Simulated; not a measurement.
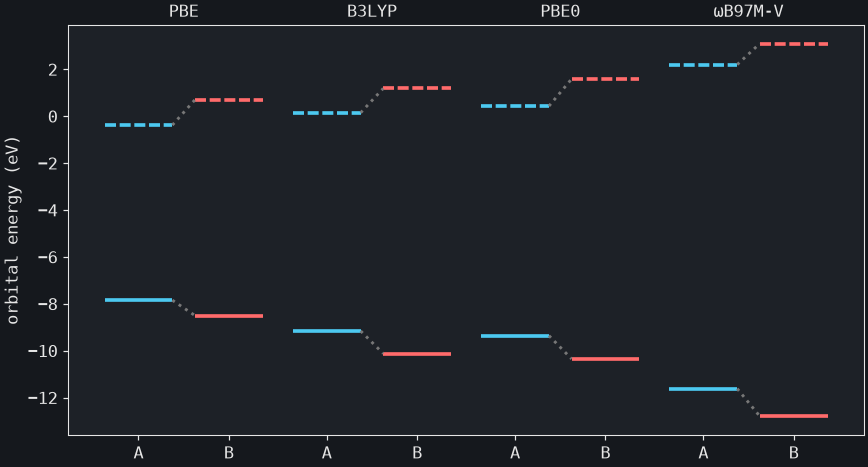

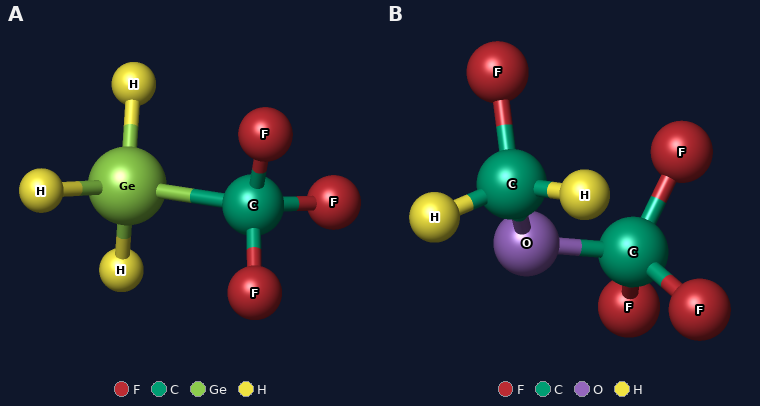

One change: A, CH₃F₃Ge (SMILES F[C](F)(F)[GeH3]), becomes B, C₂H₂F₄O (SMILES FCOC(F)(F)F). GeH₃ on C is replaced by CH₂FO (bound through O). HOMO (solid) and LUMO (dashed) computed in def2-TZVPP at PBE0-D4/def2-TZVP geometries, both minima by their frequencies, gas phase. Empty levels above zero depend strongly on the basis.

What does the change do to HOMO and LUMO?

PBE: the HOMO falls by 0.65 eV, the LUMO rises by 1.08 eV, and the separation goes from 7.47 to 9.20 eV. B3LYP: the HOMO falls by 0.96 eV, the LUMO rises by 1.04 eV, and the separation goes from 9.31 to 11.31 eV. PBE0: the HOMO falls by 0.99 eV, the LUMO rises by 1.15 eV, and the separation goes from 9.79 to 11.93 eV. ωB97M-V: the HOMO falls by 1.18 eV, the LUMO rises by 0.90 eV, and the separation goes from 13.82 to 15.90 eV.

Do the functionals agree on the effect?

They agree on the direction for both levels; the HOMO shift lies between −1.18 and −0.65 eV and the LUMO shift between 0.90 and 1.15 eV, while the separations themselves differ by up to 6.7 eV between functionals.

Known limits of this run: one conformer of each flexible molecule.
